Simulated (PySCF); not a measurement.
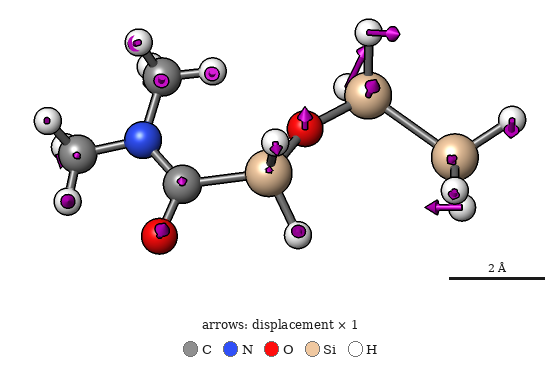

This is a relaxation of C3H13NO2Si3. The starting structure is drawn; purple arrows show the displacements, at their true length. The two geometries are superimposed by the best rigid fit.

The picture is a ball-and-stick view, seen at a tilt.

The start comes from GFN2-xTB. Its atoms were then displaced at random by about 0.01 Å.

These are results of PySCF, PBE0-D3(BJ)/def2-SVP geometry optimisation, gas phase, not measurements. 

Which element moves most?

Hydrogen: up to 1.21 Å, against 0.64 Å for silicon.

What did the optimiser do to the structure, and how much energy did it gain?

The energy falls by 11.1 kcal/mol in 15 geometry steps. An H atom moves most after the best rigid fit: 1.21 Å. By element the largest moves are H 1.21 Å, Si 0.64 Å, O 0.57 Å, C 0.50 Å, N 0.07 Å. Among the contacts that change: Si–Si 2.284 → 2.351 Å, O–Si 1.620 → 1.672 Å, H–Si 1.448 → 1.496 Å, C–H 1.067 → 1.097 Å. Among the angles between lasting bonds that change: Si–O–Si 154.1° → 141.6°, O–C–Si 115.5° → 106.8°, Si–Si–H 118.4° → 110.7°. Among other motions, groups turn about C–Si by about 30°, Si–Si by about 25°.

The PBE0-D3(BJ)/def2-SVP geometry optimisation behind this (22 atoms in its input) took 6.2 min (wall time) on one thread of Arm Neoverse V2, with a peak memory of 0.98 GiB. The host was shared with other jobs.
